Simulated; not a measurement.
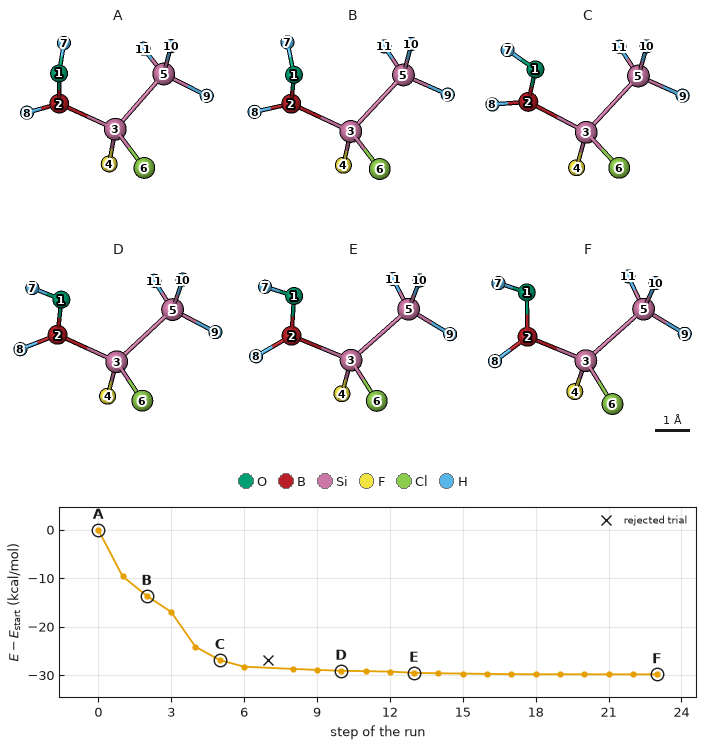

Frames of a relaxation of BSi₂H₅OClF (coarse preliminary run), marked on the history of the run. Style: ball-and-stick. Shown at a tilt.

The start comes from a force field.

The calculation used RKS PBE-D4/def2-SVP.

The input:
```yaml
crystal:
  periodic: [false, false, false]
  atoms:
    - {symbol: O, position_ang: [-2.312600, 0.367000, -0.292600]}
    - {symbol: B, position_ang: [-1.561400, -0.387400, 0.617400]}
    - {symbol: Si, position_ang: [0.256800, 0.099100, 0.946000]}
    - {symbol: F, position_ang: [1.039600, -0.982300, 2.050200]}
    - {symbol: Si, position_ang: [1.431400, 0.027900, -0.976000]}
    - {symbol: Cl, position_ang: [0.370900, 2.047600, 1.754800]}
    - {symbol: H, position_ang: [-2.190900, -0.008000, -1.185000]}
    - {symbol: H, position_ang: [-1.993300, -1.305100, 1.151100]}
    - {symbol: H, position_ang: [2.833000, 0.425800, -0.665300]}
    - {symbol: H, position_ang: [0.830300, 0.982700, -1.886100]}
    - {symbol: H, position_ang: [1.361700, -1.324200, -1.493800]}
basis:
  gaussian: {orbitals: def2-SVP}
hamiltonian: {xc: pbe, dispersion: d4}
relax: {f_tol: 0.03, max_steps: 200}
```

Command:
```bash
dft run in.yaml --threads 4 --pin off --events-out ev --progress --plain --max-ram 10444MiB
```

### What happens along the run?

The atom that moves furthest after the best rigid fit is H7 (1.08 Å). Largest moves by element: H 1.08 Å, O 0.77 Å, Si 0.30 Å, F 0.24 Å, Cl 0.22 Å, B 0.14 Å. Some distances before and after: B2–Si3 1.911 → 2.031 Å, Si3–Si5 2.254 → 2.354 Å, Si3–F4 1.732 → 1.649 Å, B2–H8 1.146 → 1.223 Å. Bond angles that change, for instance: B2–Si3–Si5 110.0° → 118.8°, B2–Si3–Cl6 110.6° → 105.1°, B2–O1–H7 108.7° → 113.2°. Among other motions, groups turn about O1–B2 by about 90°, B2–Si3 by about 50°. After 22 accepted moves (23 points after the start) the energy has fallen by 29.8 kcal/mol. The largest force component goes from 2.6 to 0.0096 eV/Å. The line search rejected the trial step at point 7 of the run, counted from 0. The forces were under the threshold at step 18 (counted from 0), but the run went on from there. The run took 38 s on 4 threads of Arm Neoverse V2, with other jobs on the host. From step 0 to 2: H7 moves most (0.36 Å), energy −13.6 kcal/mol. From step 2 to 5: H7 moves most (0.55 Å), energy −13.2 kcal/mol. From step 5 to 10: H8 moves most (0.41 Å), energy −2.21 kcal/mol. From step 10 to 13: H8 moves most (0.36 Å), energy −0.42 kcal/mol. From step 13 to 23: H8 moves most (0.43 Å), energy −0.31 kcal/mol.

| step | E − E(0), kcal/mol | largest force component, eV/Å | note |
| --- | --- | --- | --- |
| 0 | 0.00 | 2.5650 |  |
| 1 | -9.58 | 1.3741 |  |
| 2 | -13.63 | 1.5203 |  |
| 3 | -16.94 | 2.4145 |  |
| 4 | -24.13 | 1.0275 |  |
| 5 | -26.86 | 1.2821 |  |
| 6 | -28.23 | 0.5551 |  |
| 7 | -26.83 | 0.5706 | rejected |
| 8 | -28.69 | 0.2586 |  |
| 9 | -28.89 | 0.1391 |  |
| 10 | -29.08 | 0.2005 |  |
| 11 | -29.15 | 0.3200 |  |
| 12 | -29.25 | 0.2849 |  |
| 13 | -29.50 | 0.3513 |  |
| 14 | -29.59 | 0.1853 |  |
| 15 | -29.65 | 0.4063 |  |
| 16 | -29.71 | 0.2284 |  |
| 17 | -29.77 | 0.0558 |  |
| 18 | -29.79 | 0.0245 |  |
| 19 | -29.79 | 0.0817 |  |
| 20 | -29.80 | 0.0622 |  |
| 21 | -29.80 | 0.0513 |  |
| 22 | -29.81 | 0.0497 |  |
| 23 | -29.81 | 0.0096 |  |
